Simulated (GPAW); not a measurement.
# Te K-edge XANES of TiTe2 (P-3m1)

Aim: the near-edge shape at the Te K edge of TiTe2 (P-3m1), and what the core hole does to it.

Program: GPAW 26.7.0. Level of theory: X-ray absorption from dipole matrix elements to empty bands, plane-wave PAW PBE. Results are calculated unless marked as measured.

## 1. The starting structure

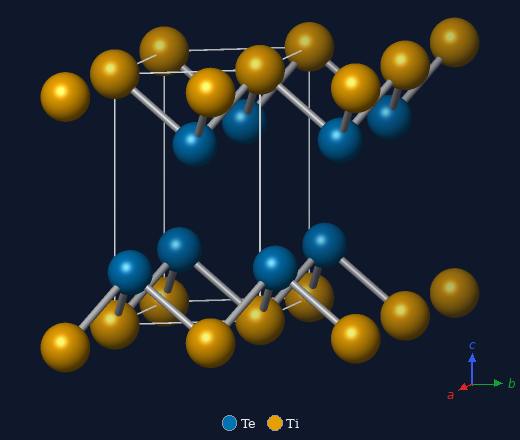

The cell as given, slightly off an axis (tellurium blue, titanium orange). 2×2×1 cells are drawn. Bonds to atoms that aren't drawn are left out. Some periodic images of atoms are drawn too.

As a file:

```xyz
3
Lattice="3.7770 0.0000 0.0000 -1.8885 3.2710 0.0000 0.0000 0.0000 6.4980" Properties=species:S:1:pos:R:3 pbc="T T T"
Te    0.0000    2.1807    4.7903
Te    1.8885    1.0903    1.7077
Ti    0.0000    0.0000    0.0000
```

## 2. Ground state of the crystal

The ground state comes first: it tells whether the system has a gap, which decides how the excited electron is treated.

Input file scf.py:

```python
import numpy as np
from ase import Atoms
from ase.parallel import parprint, paropen
from gpaw import GPAW, PW, FermiDirac, Mixer, MixerDif, setup_paths
from gpaw.test import gen
setup_paths.insert(0, '.')
gen('Te', name='nch1s', xcname='PBE', corehole=(1, 0, 0), write_xml=True)
from gpaw.mpi import world
world.barrier()

atoms = Atoms('Te2Ti',
    cell=[[3.777, 0, 0],
     [-1.8885, 3.27097795, 0],
     [0, 0, 6.498]],
    scaled_positions=[[0.33333333, 0.66666667, 0.7372],
     [0.66666667, 0.33333333, 0.2628],
     [0, 0, 0]],
    pbc=True)
atoms.calc = calc = GPAW(legacy_gpaw=True, mode=PW(430, force_complex_dtype=True), xc='PBE', setups={0: 'nch1s'},
    kpts={'size': (8, 8, 4), 'gamma': True}, occupations=FermiDirac(0.05),
    charge=0, mixer=Mixer(0.1, 5, 50), maxiter=150,
    convergence={'density': 0.0001, 'eigenstates': 1e-6}, txt='scf.txt')
energy = atoms.get_potential_energy() + calc.get_reference_energy()
ef = calc.get_fermi_level()
out = dict(energy=energy, fermi=ef, forces=atoms.get_forces().tolist())
parprint(f'all-electron energy {energy:.4f} eV, Fermi level {ef:.4f} eV')
ev = np.array([[calc.get_eigenvalues(k, s) for k in range(len(calc.get_ibz_k_points()))] for s in range(calc.get_number_of_spins())])
out['homo'], out['lumo'], out['counts'] = ev[ev < ef].max(), ev[ev > ef].min(), sorted(set((ev < ef).sum((0, 2)).tolist()))
out['filled'] = (ev[:, 0] < ef).sum(1).tolist()
import json
with paropen('out.json', 'w') as f:
    json.dump(out, f)
```

On the command line:

```console
$ OMP_NUM_THREADS=1 mpirun -n 4 gpaw python scf.py
```

Numbers of over 12 decimals in the logs are rounded to 6 here.

The log of the run:

```text
Input parameters:
  convergence: {density: 0.0001,
                eigenstates: 1e-06}
  kpts: {gamma: True,
         size: (8, 8, 4)}
  maxiter: 150
  mixer: {backend: pulay,
          beta: 0.1,
          method: separate,
          nmaxold: 5,
          weight: 50}
  mode: {ecut: 430.0,
         force_complex_dtype: True,
         name: pw}
  occupations: {fixmagmom: False,
                name: fermi-dirac,
                width: 0.05}
  setups: {0: nch1s}
  xc: PBE

Initialize ...

[... PAW data sets ...]

Reference energy: -392805.382633  # eV

Spin-paired calculation

[... convergence settings ...]
Symmetries present (total): 6
  [... symmetry matrices ...]

256 k-points: 8 x 8 x 4 Monkhorst-Pack grid + [1/16,1/16,1/8]
35 k-points in the irreducible part of the Brillouin zone
       k-points in crystal coordinates                weights
   0:     0.00000000    0.00000000    0.00000000          1/256
   1:     0.00000000    0.00000000    0.25000000          2/256
   2:     0.00000000    0.00000000    0.50000000          1/256
   3:     0.12500000    0.00000000   -0.25000000          6/256
   4:     0.12500000    0.00000000    0.00000000          6/256
   5:     0.12500000    0.00000000    0.25000000          6/256
   6:     0.12500000    0.00000000    0.50000000          6/256
   7:     0.25000000   -0.12500000    0.00000000          6/256
   8:     0.25000000   -0.12500000    0.25000000         12/256
   9:     0.25000000   -0.12500000    0.50000000          6/256
          ...
  34:     0.50000000    0.50000000    0.50000000          3/256

Wave functions: Plane wave expansion
  Cutoff energy: 430.000 eV
  Number of coefficients (min, max): 1603, 1645
  Pulay-stress correction: 0.000000 eV/Ang^3 (de/decut=0.000000)
  Using FFTW library
  Wavefunction extrapolation:
    Improved wavefunction reuse through dual PAW basis

Occupation numbers: Fermi-Dirac:
  width: 0.0500  # eV

Eigensolver
   Davidson(niter=2)

Densities:
  Coarse grid: 20*20*32 grid
  Fine grid: 40*40*64 grid
  Total Charge: 0.000000

Density mixing:
  Method: separate
  Backend: pulay
  Linear mixing parameter: 0.1
  old densities: 5
  Width of damping distribution: 1.1
  Damping of long wavelength oscillations: 50

[... Hamiltonian set-up ...]
Number of atoms: 3
Number of atomic orbitals: 21
Number of bands in calculation: 19
Number of valence electrons: 24
Bands to converge: occupied

... initialized

Initializing position-dependent things.

Density initialized from atomic densities
Creating initial wave functions:
  19 bands from LCAO basis set

        Te

            Te

       Ti

Atomic positions and initial magnetic moments

Positions:
   0 Te    -0.000000    2.180652    4.790326    ( 0.0000,  0.0000,  0.0000)
   1 Te     1.888500    1.090326    1.707674    ( 0.0000,  0.0000,  0.0000)
   2 Ti     0.000000    0.000000    0.000000    ( 0.0000,  0.0000,  0.0000)

Unit cell:
           periodic     x           y           z      points  spacing
  1. axis:    yes    3.777000    0.000000    0.000000    20     0.1635
  2. axis:    yes   -1.888500    3.270978    0.000000    20     0.1635
  3. axis:    yes    0.000000    0.000000    6.498000    32     0.2031

  Lengths:   3.777000   3.777000   6.498000
  Angles:   90.000000  90.000000 120.000000

Effective grid spacing dv^(1/3) = 0.1844

iter:   1   -15.291895
iter:   2   -15.234409   -1.60  -1.26
iter:   3   -15.127831   -2.01  -1.31
iter:   4   -15.133592   -2.69  -1.56
iter:   5   -15.135407c  -2.85  -1.69
iter:   6   -15.134538c  -3.94  -2.43
iter:   7   -15.135498c  -3.51  -2.50
iter:   8   -15.134092c  -3.93  -2.56
iter:   9   -15.134109c  -4.77  -3.25
iter:  10   -15.134103c  -5.86  -3.46
iter:  11   -15.134101c  -6.41c -3.49
iter:  12   -15.134102c  -6.64c -3.56
iter:  13   -15.134098c  -6.66c -3.93
iter:  14   -15.134101c  -6.73c -4.09c

Converged after 14 iterations.

Dipole moment: (-0.000000, 0.000000, 0.000000) |e|*Ang

Energy contributions relative to reference atoms: (reference = -392805.382633)

Kinetic:        +25.256228
Potential:      -25.470669
External:        +0.000000
XC:             -15.207905
Entropy (-ST):   -0.011304
Local:           +0.293897
SIC:             +0.000000
--------------------------
Free energy:    -15.139753
Extrapolated:   -15.134101

Showing only first 2 kpts
 Kpt  Band  Eigenvalues  Occupancy
  0    10      7.05305    0.00057
  0    11      7.05308    0.00057
  0    12      7.22393    0.00002
  0    13      7.71727    0.00000

  1    10      7.04763    0.00063
  1    11      7.04765    0.00063
  1    12      7.55127    0.00000
  1    13      7.55128    0.00000

Fermi level: 6.64477

No gap
No difference between direct/indirect transitions

Forces in eV/Ang:
  0 Te    0.00000    0.00000   -0.03793
  1 Te    0.00000    0.00000    0.03793
  2 Ti   -0.00000    0.00000    0.00000
Scalar-relativistic atomic PBE calculation for Te (Tellurium, Z=52)
Core hole in 1s state (1s occupation: 2.0)
750 radial gridpoints.
|------------------------------------------------|
|------------------------------------------------|
[... the atom generator's iteration count ...]

Energy contributions:
-------------------------
Kinetic:    +7108.250787
XC:          -175.472212
Potential: -13723.711045
-------------------------
Total:      -6790.932470

state      eigenvalue         ekin         rmax
-----------------------------------------------
1s^2.0 : -1160.814298  1480.750456        0.018
2s^2.0 :  -178.080016   309.379001        0.101
2p^6.0 :  -160.017845   291.944121        0.081
3s^2.0 :   -35.440441    89.454795        0.293
3p^6.0 :   -29.546334    82.849566        0.286
3d^10.0:   -20.582915    75.521181        0.238
4s^2.0 :    -6.034797    24.833656        0.701
4p^6.0 :    -4.205216    21.277200        0.738
4d^10.0:    -1.530975    15.102676        0.811
5s^2.0 :    -0.554494     3.827682        1.795
5p^4.0 :    -0.218855     2.273928        2.171
-----------------------------------------------
(units: Bohr and Hartree)

Generating PAW setup
Kinetic energy of the core from tauc = 7310.467156875816
Cutoffs:
rc(s)=2.230
rc(p)=2.260
rc(d)=2.340
rc(vbar)=2.160
rc(comp)=2.160
rc(nct)=2.340

Kinetic energy of the core states: 7091.499712
Charge: 0.0
Core electrons: 46.0
Valence electrons: 6.0
Pseudo-core charge: 1.877763
Shape function alpha=2.143
Pseudo-electron charge 8.550409
state    eigenvalue         norm
--------------------------------
5s(2) :    -0.554494     1.250797
*s    :     0.445506
5p(4) :    -0.218855     1.042763
*p    :     0.781145
*d    :     0.000000
--------------------------------

Diagonalizing with gridspacing h=0.050

state   all-electron     PAW
-------------------------------
5s:      -0.554494    -0.557554
5p:      -0.218855    -0.220050
*d:                    0.032254
*f:                    0.070321
-------------------------------
all-electron energy -392820.5167 eV, Fermi level 6.6448 eV
```

The job ended after 7.8 s (4 MPI ranks of Intel Xeon Platinum 8559C (Emerald Rapids), shared host; peak memory 0.18 GiB).

The mesh shows no gap, so the system is treated as a metal and the core electron is put at the Fermi level (neutral cell).

## 3. Spectrum without a core hole, Te atom 1

This cheap baseline ignores the attraction of the hole: it shows the absorber's empty states as they are in the ground state. The data set with a hole of occupation 0 only carries the core orbital.

The absorber has 3 Ti at 2.77 Å (pyramidal, site symmetry 3m).

Input file xas.py:

```python
import numpy as np
from ase import Atoms
from ase.parallel import parprint, paropen
from gpaw import GPAW, PW, FermiDirac, Mixer, MixerDif, setup_paths
from gpaw.test import gen
setup_paths.insert(0, '.')
gen('Te', name='nch1s', xcname='PBE', corehole=(1, 0, 0), write_xml=True)
from gpaw.mpi import world
world.barrier()

atoms = Atoms('Te2Ti',
    cell=[[3.777, 0, 0],
     [-1.8885, 3.27097795, 0],
     [0, 0, 6.498]],
    scaled_positions=[[0.33333333, 0.66666667, 0.7372],
     [0.66666667, 0.33333333, 0.2628],
     [0, 0, 0]],
    pbc=True)
atoms.calc = calc = GPAW(legacy_gpaw=True, mode=PW(430, force_complex_dtype=True), xc='PBE', setups={0: 'nch1s'},
    kpts={'size': (10, 10, 5), 'gamma': True}, occupations=FermiDirac(0.1),
    charge=0, mixer=Mixer(0.1, 5, 50), maxiter=150,
    convergence={'density': 0.0001, 'eigenstates': 1e-6}, txt='scf.txt')
energy = atoms.get_potential_energy() + calc.get_reference_energy()
ef = calc.get_fermi_level()
out = dict(energy=energy, fermi=ef, forces=atoms.get_forces().tolist())
parprint(f'all-electron energy {energy:.4f} eV, Fermi level {ef:.4f} eV')
ev = np.array([[calc.get_eigenvalues(k, s) for k in range(len(calc.get_ibz_k_points()))] for s in range(calc.get_number_of_spins())])
out['homo'], out['lumo'], out['counts'] = ev[ev < ef].max(), ev[ev > ef].min(), sorted(set((ev < ef).sum((0, 2)).tolist()))
out['filled'] = (ev[:, 0] < ef).sum(1).tolist()

from ase.units import Ha
from gpaw.xas import dipole_matrix_elements
nb = int(calc.get_number_of_electrons() / 2) + 56
top, nb = nb, nb + 8 + nb // 12
nscf = calc.fixed_density(kpts={'size': (7, 7, 4), 'gamma': True}, nbands=nb,
    convergence={'bands': top, 'eigenstates': 5e-3}, maxiter=60, txt='nscf.txt')
cell = atoms.cell.array
ops = [cell.T @ U.T @ np.linalg.inv(cell.T) for U in nscf.wfs.kd.symmetry.op_scc]
E = np.arange(-25, 34, 0.1)
fwhm = np.interp(E, [4, 25], [9.89, 9.89])
Y, X, zero, highest = 0, 0, 1e9, 1e9
for spin in range(nscf.get_number_of_spins()):
    wfs = nscf.wfs
    mine = wfs.bd.get_slice()  # this rank's bands
    A = dipole_matrix_elements(wfs.setups[0])
    eps = np.zeros((wfs.kd.nibzkpts, nb))
    d = np.zeros((3, A.shape[1], wfs.kd.nibzkpts, nb), complex)
    for kpt in wfs.kpt_u:
        if kpt.s == spin and 0 in kpt.P_ani:
            eps[kpt.k, mine] = kpt.eps_n * Ha
            d[:, :, kpt.k, mine] = (kpt.weight * wfs.nspins / 2) ** 0.5 * np.inner(A, kpt.P_ani[0])
    world.sum(eps)
    world.sum(d)
    T = np.einsum('amkn,bmkn->abkn', d, d.conj()).real
    T = sum(np.einsum('ai,ijkn,bj->abkn', R, T, R) for R in ops) / len(ops)
    empty = eps > ef
    zero, highest = min(zero, eps[empty].min()), min(highest, eps[:, top - 1].min())
    lines = [(eps, T, empty)] if spin == 0 else lines + [(eps, T, empty)]
for eps, T, empty in lines:
    f = np.einsum('aakn->akn', T).reshape(3, -1)
    x = eps.ravel() - zero
    w = np.interp(x, E, fwhm) / 2.35482
    g = np.exp(-0.5 * ((E[:, None] - x) / w) ** 2) / (w * (2 * np.pi) ** 0.5)
    Y = Y + (f * empty.ravel()) @ g.T
    X = X + (f * ~empty.ravel()) @ g.T
out.update(E=E.round(2).tolist(), xas=Y.tolist(), xes=X.tolist(), zero=zero, valid=highest - zero, nk=len(eps), nb=nb)
for i in range(0, len(E), 10):
    parprint(f'{E[i]:7.2f}', *(f'{v:10.3e}' for v in Y[:, i]))
import json
with paropen('out.json', 'w') as f:
    json.dump(out, f)
```

On the command line:

```console
$ OMP_NUM_THREADS=1 mpirun -n 4 gpaw python xas.py
```

The log of the run:

```text
Input parameters:
  convergence: {density: 0.0001,
                eigenstates: 1e-06}
  kpts: {gamma: True,
         size: (10, 10, 5)}
  maxiter: 150
  mixer: {backend: pulay,
          beta: 0.1,
          method: separate,
          nmaxold: 5,
          weight: 50}
  mode: {ecut: 430.0,
         force_complex_dtype: True,
         name: pw}
  occupations: {fixmagmom: False,
                name: fermi-dirac,
[...]
*p    :     0.781145
*d    :     0.000000
--------------------------------

Diagonalizing with gridspacing h=0.050

state   all-electron     PAW
-------------------------------
5s:      -0.554494    -0.557554
5p:      -0.218855    -0.220050
*d:                    0.032254
*f:                    0.070321
-------------------------------
all-electron energy -392820.5143 eV, Fermi level 6.6545 eV
[...]
32.00  1.431e-08  1.431e-08  1.376e-08
  33.00  1.409e-08  1.409e-08  1.355e-08
[key lines of the parts left out:]
Converged after 14 iterations.
Dipole moment: (-0.000000, 0.000000, 0.000000) |e|*Ang
Free energy:    -15.153740
Fermi level: 6.65452
```

Run time: 16 s. Hardware: 4 MPI ranks; peak memory 0.24 GiB.

The Te K spectrum, Te atom 1, no core hole (energy from the lowest empty level; intensity scaled to a mean of 1 over the first 20 eV; polarised curves are means over the symmetry-equivalent atoms):

| E (eV) | isotropic | ε ⊥ c | ε ∥ c |
| --- | --- | --- | --- |
| -2.0 | 0.39 | 0.41 | 0.36 |
| -0.5 | 0.54 | 0.56 | 0.50 |
| 1.0 | 0.69 | 0.71 | 0.65 |
| 2.5 | 0.81 | 0.83 | 0.78 |
| 4.0 | 0.91 | 0.91 | 0.90 |
| 5.5 | 0.98 | 0.98 | 0.99 |
| 7.0 | 1.04 | 1.03 | 1.05 |
| 8.5 | 1.09 | 1.08 | 1.10 |
| 10.0 | 1.12 | 1.12 | 1.13 |
| 11.5 | 1.14 | 1.14 | 1.14 |
| 13.0 | 1.13 | 1.14 | 1.12 |
| 14.5 | 1.10 | 1.11 | 1.08 |
| 16.0 | 1.06 | 1.07 | 1.03 |
| 17.5 | 1.01 | 1.01 | 0.99 |
| 19.0 | 0.97 | 0.97 | 0.96 |
| 20.5 | 0.95 | 0.95 | 0.96 |
| 22.0 | 0.96 | 0.94 | 0.99 |
| 23.5 | 0.98 | 0.96 | 1.02 |
| 25.0 | 1.02 | 1.00 | 1.06 |
| 26.5 | 1.06 | 1.04 | 1.09 |
| 28.0 | 1.09 | 1.08 | 1.10 |
| 29.5 | 1.11 | 1.12 | 1.10 |
| 31.0 | 1.12 | 1.13 | 1.09 |

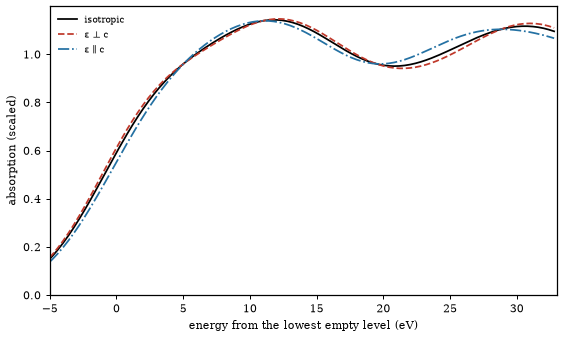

The Te K edge, Te atom 1, no core hole: main maxima at 11.8 eV.

Main maxima below 28 eV (height): 11.8 eV (1.14). A K edge sees empty p states on the absorber.

The same matrix elements for filled bands give the Te K emission of Te atom 1 (ground-state approximation; energy from the lowest empty level, largest value 1):

| E (eV) | emission |
| --- | --- |
| -24.0 | 0.00 |
| -22.5 | 0.00 |
| -21.0 | 0.00 |
| -19.5 | 0.00 |
| -18.0 | 0.00 |
| -16.5 | 0.01 |
| -15.0 | 0.02 |
| -13.5 | 0.04 |
| -12.0 | 0.10 |
| -10.5 | 0.19 |
| -9.0 | 0.33 |
| -7.5 | 0.51 |
| -6.0 | 0.72 |
| -4.5 | 0.89 |
| -3.0 | 0.99 |
| -1.5 | 0.98 |
| 0.0 | 0.86 |
| 1.5 | 0.67 |
| 3.0 | 0.47 |

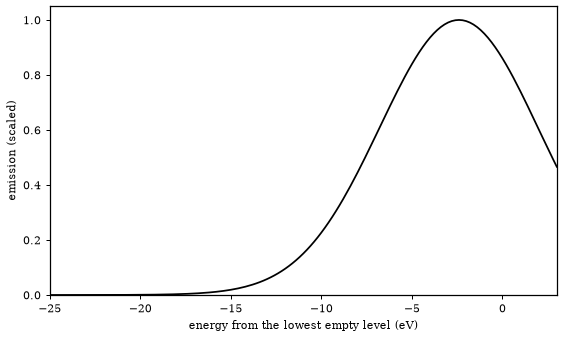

X-ray emission from the filled bands.

Emission maxima: -2.4 eV (1.00).

## 4. Reference energy of the supercell

The photon energy needs a difference of total energies, so the cell and mesh of the coming hole run are first run without a hole.

scf.py, as its differences from that of step 2:

```diff
@@ -10,12 +10,18 @@
 
-atoms = Atoms('Te2Ti',
-    cell=[[3.777, 0, 0],
-     [-1.8885, 3.27097795, 0],
-     [0, 0, 6.498]],
-    scaled_positions=[[0.33333333, 0.66666667, 0.7372],
-     [0.66666667, 0.33333333, 0.2628],
-     [0, 0, 0]],
+atoms = Atoms('Te6Ti3',
+    cell=[[0, 0, 6.498],
+     [-5.6655, 3.27097795, 0],
+     [-5.6655, -3.27097795, 0]],
+    scaled_positions=[[0.7372, 0.33333333, 0.66666667],
+     [0.7372, 0.66666667, 0],
+     [0.7372, 0, 0.33333333],
+     [0.2628, 0, 0.66666667],
+     [0.2628, 0.33333333, 0],
+     [0.2628, 0.66666667, 0.33333333],
+     [0, 0, 0],
+     [0, 0.33333333, 0.33333333],
+     [0, 0.66666667, 0.66666667]],
     pbc=True)
 atoms.calc = calc = GPAW(legacy_gpaw=True, mode=PW(430, force_complex_dtype=True), xc='PBE', setups={0: 'nch1s'},
-    kpts={'size': (8, 8, 4), 'gamma': True}, occupations=FermiDirac(0.05),
+    kpts={'size': (4, 4, 4), 'gamma': True}, occupations=FermiDirac(0.1),
     charge=0, mixer=Mixer(0.1, 5, 50), maxiter=150,
```

On the command line:

```console
$ OMP_NUM_THREADS=1 mpirun -n 4 gpaw python scf.py
```

The log of the run:

```text
Input parameters:
  convergence: {density: 0.0001,
                eigenstates: 1e-06}
  kpts: {gamma: True,
         size: (4, 4, 4)}
  maxiter: 150
  mixer: {backend: pulay,
          beta: 0.1,
          method: separate,
          nmaxold: 5,
          weight: 50}
  mode: {ecut: 430.0,
         force_complex_dtype: True,
         name: pw}
  occupations: {fixmagmom: False,
                name: fermi-dirac,
[...]
5s(2) :    -0.554494     1.250797
*s    :     0.445506
5p(4) :    -0.218855     1.042763
*p    :     0.781145
*d    :     0.000000
--------------------------------

Diagonalizing with gridspacing h=0.050

state   all-electron     PAW
-------------------------------
5s:      -0.554494    -0.557554
5p:      -0.218855    -0.220050
*d:                    0.032254
*f:                    0.070321
-------------------------------
all-electron energy -1178461.5905 eV, Fermi level 6.6716 eV
[key lines of the parts left out:]
Converged after 13 iterations.
Dipole moment: (-0.000000, 0.000000, -0.000000) |e|*Ang
Free energy:    -45.501628
Fermi level: 6.67155
```

Elapsed: 24 s, on 4 MPI ranks; peak memory 0.27 GiB; 93 s of CPU time.

Reference energy: -1178461.590 eV with the cores included.

[end of part 1 of 3]

[Banner, clock and machine lines of the logs are left out without a mark of their own.]

[Logs are printed without paths, hosts, clocks, repeated set-up lines and the standing remarks that a program may print on its own settings, such as how far it seeks lower states.]

[Hosts, paths, dates, database ids (printed as entryN), source tags and the programs' standing remarks are cut or masked in the printed files.]

[Lists of maxima count a maximum above −3 eV only where it reaches 4 % of the highest in the window and stands out from its surroundings by 2 % of it (1.5 % where it reaches 55 %); shoulders and weaker maxima are passed over, and of the rest the first, up to two pre-edge ones and the few strongest are named.]
